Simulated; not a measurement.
# Zone-centre vibrations of WS₂

A single layer of WS₂ with a hexagonal cell, 3.1 Å from its lowest to its highest nuclei; a = 3.124 Å in the plane. The modes were computed with LDA by linear response. Each line is drawn with a width of 10 cm⁻¹, chosen for the plot; the lines are those of transverse modes.

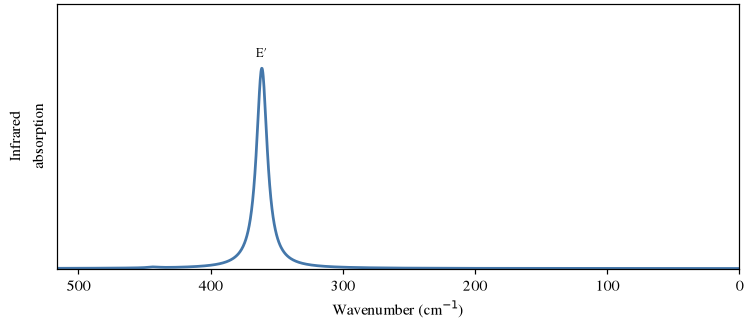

The primitive cell has three atoms, so there are 6 optical modes at the zone centre; they fall on four frequencies. Only the E′ mode at 361.2 cm⁻¹ shows in the infrared spectrum.

Run time: 24 s on 8 threads of AMD EPYC 9R45 (Zen 5), shared host (DFPT phonons, LDA, WS2, 3 atoms, k-mesh 9×9×1, cutoff 789.1 eV).
